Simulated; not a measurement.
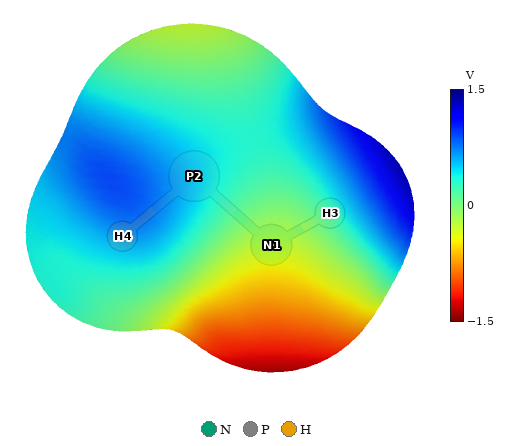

Figure. H$_{2}$NP. The molecular electrostatic potential painted on the density surface at 0.001 e/bohr³, seen across its widest extent; red is negative and blue positive.

Geometry: r2SCAN-D4/def2-TZVP.

Computed with isolated molecule in a Gaussian basis; Kohn-Sham density functional theory, functional PBE0.

The calculation's input:

```
crystal:
  periodic: [false, false, false]
  atoms:
    - {symbol: "N", position_ang: [-1.962851, 0.368155, 1.065902]}
    - {symbol: P, position_ang: [-3.216853, 0.369079, 0.104679]}
    - {symbol: H, position_ang: [-2.084821, 1.080467, 1.790626]}
    - {symbol: H, position_ang: [-2.795305, -0.684981, -0.782504]}
basis:
  gaussian: {orbitals: def2-TZVPD}
hamiltonian: {xc: {name: PBE0}}
output: {forces: true, orbitals: {seedname: orbitals}}
```

Launched as:

```sh
dft run input.yaml --threads 1 --pin off --max-ram 2610MiB --events-out events.jsonl --progress --plain --runs-dir runs
```

> Which sites attract a positive test charge, and which a negative one?

A positive charge is drawn to the negative regions and a negative charge to the positive ones. The most negative region (about −1.4 V) lies over N1, the most positive (about +1.3 V) over H3. N1 is a likely acceptor of a hydrogen bond.

Run time: the run behind this (4 atoms in its input) took 1.6 s of wall time on one thread of Arm Neoverse V1. The host was shared with other jobs. The program was a development build.
